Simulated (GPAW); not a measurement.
# GaAs: electron bands with and without spin–orbit coupling

A single layer of GaAs with a hexagonal cell, 0.6 Å from its lowest to its highest nuclei, a = 3.972 Å in the plane. Bands by LDA in GPAW; spin–orbit coupling was added to the finished states, not iterated to self-consistency. Each panel has its zero at its own valence-band top.

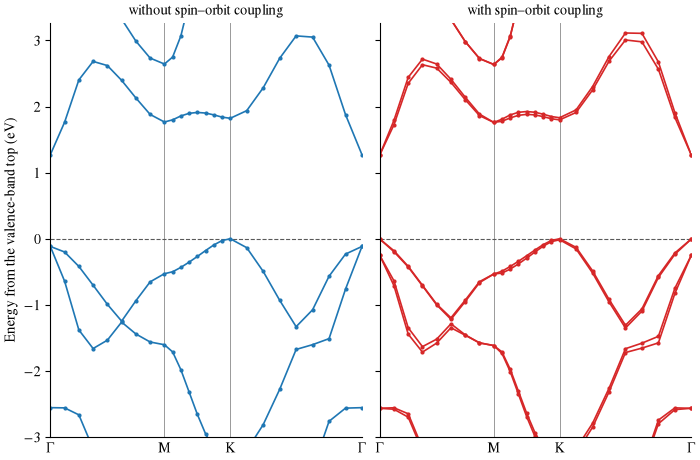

With spin–orbit coupling the gap on this path goes from 1.27 to 1.27 eV.

Values given without a source come from calculations.

Wall times in the study that this comes from, which may hold more runs than are used here (GPAW, LDA, GaAs, 2 atoms, cutoff 450 eV), all on 4 MPI ranks of Arm Neoverse V1, shared host:

| run | k-mesh | wall time |
| --- | --- | --- |
| SCF | 9×9×1 | 4.3 s |
| bands | – | 5.8 s |

Each time is that of one step. Some steps read the files of earlier runs, which need not all be listed here.
